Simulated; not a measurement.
# Distances in 61SiO₂–28B₂O₃–6K₂O–6CaO (mol %) glass

A 61SiO₂–28B₂O₃–6K₂O–6CaO (mol %) glass at 2.35 g/cm³. 63 atoms were melted at 3000 K with Guillot and Sator's pair potential (2007) with the boron terms of Wang and co-workers (2018) and cooled to 300 K at 50 K/ps; the structure is a snapshot at 300 K. g(r) compares the number of pairs at each distance with that of a uniform spread of atoms; distances are smeared by 0.09 Å. Other pairs aren't drawn.

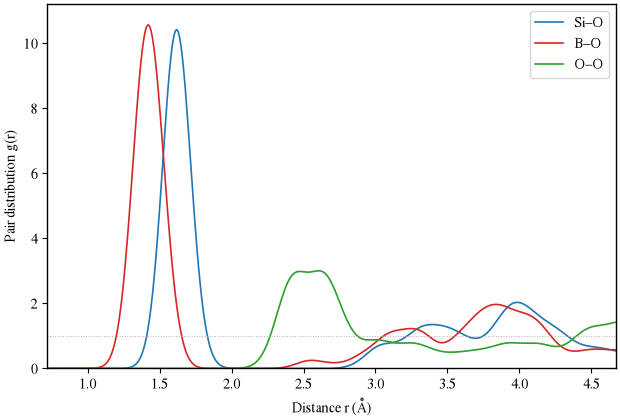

The Si–O bonds average 1.63 Å, with a spread of 0.04 Å, and no Si–O pair lies between 1.74 and 2.91 Å, so neighbours can be counted without a choice of cutoff: every Si atom has four. The B–O bonds average 1.44 Å, with a spread of 0.05 Å, and no B–O pair lies between 1.55 and 2.53 Å, so neighbours can be counted without a choice of cutoff: 3.40 for each B atom on average. The curves end at 4.7 Å, half the width of the periodic box.

Unless a measurement is named, the values are calculated.

The run (SCF and DOS, PBE, K2CaSi11B10O39, 63 atoms, k-mesh 1×1×1, cutoff 420 eV) took 3.8 s on 4 threads of Intel Xeon 6975P-C (Granite Rapids), shared host.
